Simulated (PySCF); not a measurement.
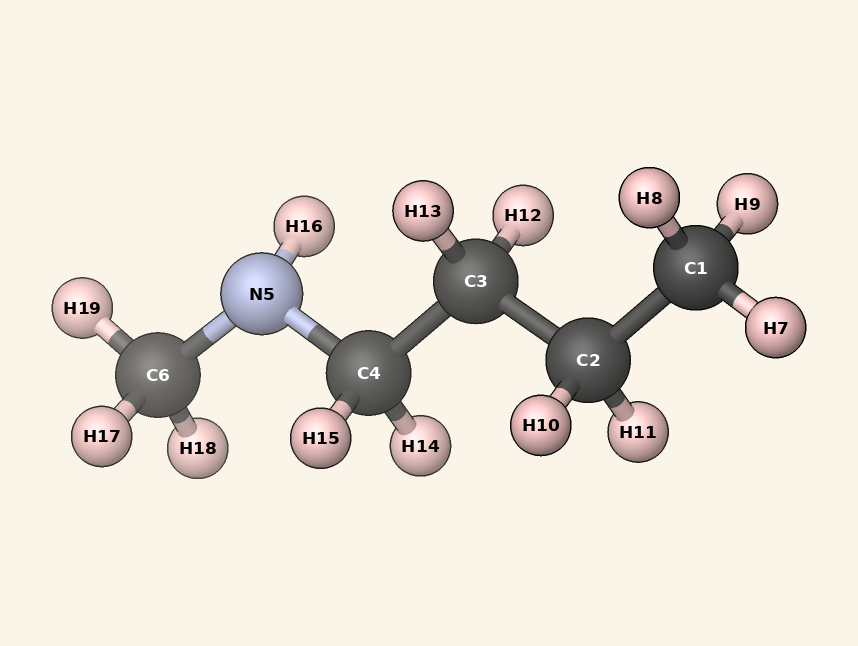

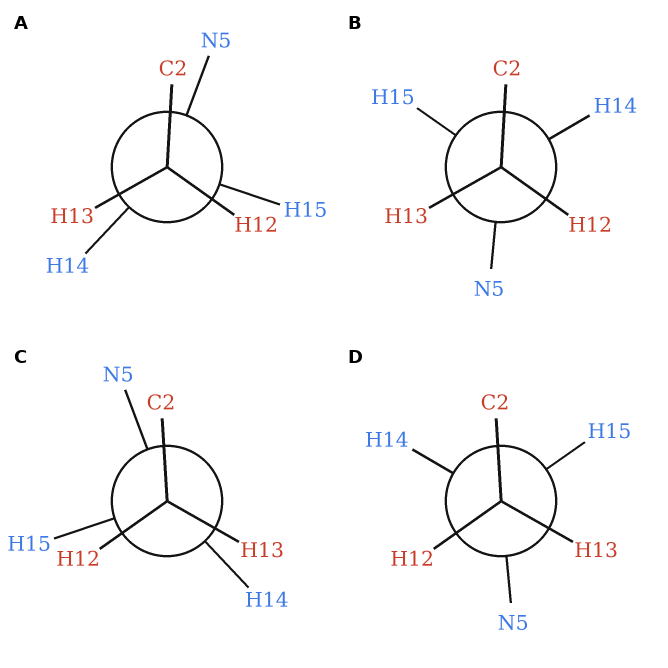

Distant atoms are faded towards the background colour. Bonds that would overlap in a projection are set slightly apart. Computed geometry: PBE0-D3(BJ)/def2-SVP optimisation. No frequency run is at hand to confirm it as a minimum.

Which Newman projection shows the view along C3–C4, with C3 in front?

Answer. D. The torsion angle C2–C3–C4–N5 is 178°, antiperiplanar (anti).

Time and hardware: the PBE0-D3(BJ)/def2-SVP geometry optimisation behind this (19 atoms in its input) took 18 s of wall time on one thread of AMD EPYC 9R45, with a peak memory of 0.59 GiB. The host was shared, so the time is rough.
